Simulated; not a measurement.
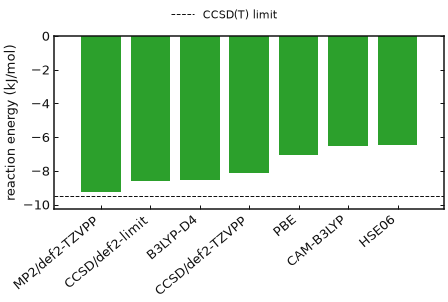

Electronic reaction energy of BNH₂F₂ (NB(F)F) + CH₅N (CN) → CH₄BF₂N (CNB(F)F) + NH₃ (N) (SMILES in brackets) at several levels (functionals in def2-TZVPP unless a basis is named), isolated molecules at PBE0-D4 triple-zeta geometries, minima by their frequencies, no zero-point or thermal terms. The line is frozen-core CCSD(T) at the basis limit (MP2 extrapolated from triple and quadruple zeta, plus CCSD(T) less MP2 in a smaller set). No dispersion term is added to PBE, CAM-B3LYP and HSE06. The distance of MP2/def2-TZVPP and CCSD/def2-TZVPP to the limit includes basis error.

What do zero-point energy and temperature add?

Answer. Zero-point change −3.0 kJ/mol; at 298.15 K and 1 bar the CCSD(T) limit plus thermal terms gives an enthalpy of reaction of −10.2 and a free energy of −8.0 kJ/mol (harmonic PBE0-D4 modes, ideal gas).

What range do the values span, the line included?

Answer. From −9.5 kJ/mol (CCSD(T) limit) to −6.5 kJ/mol (HSE06).

Caveats: one conformer of each flexible molecule.
